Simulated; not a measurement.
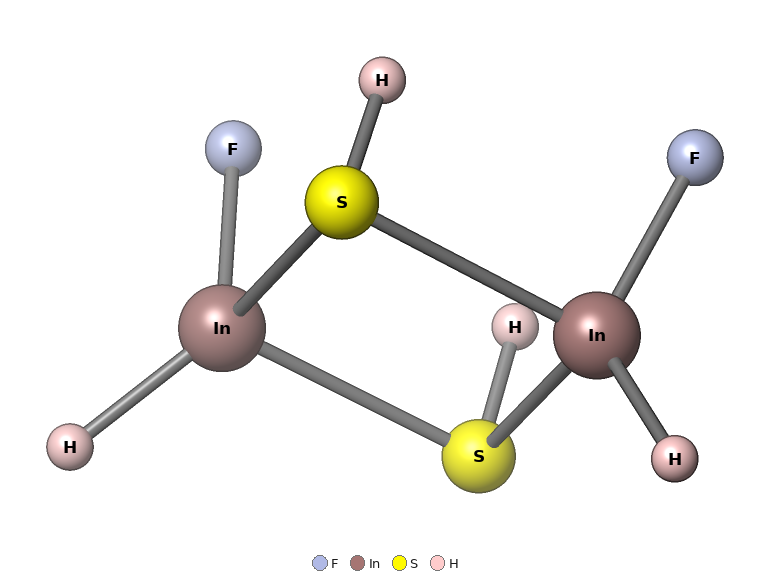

Depth is shown by fading: the farther an atom, the more it takes the colour of the background. The geometry was computed by an optimisation with PBE-D4/def2-SVP. No frequency run is at hand to confirm it as a minimum.

### Which symmetry elements does this geometry have?

It has 1 C2 axis and 2 mirror planes, so the point group is C2v. The group has 4 operations. The geometry is achiral, and symmetry allows a dipole moment.

Timing: the run behind this (10 atoms in its input) took 33 s on 4 threads of Arm Neoverse V1. The host was shared, so the time is rough. The program was a development build.
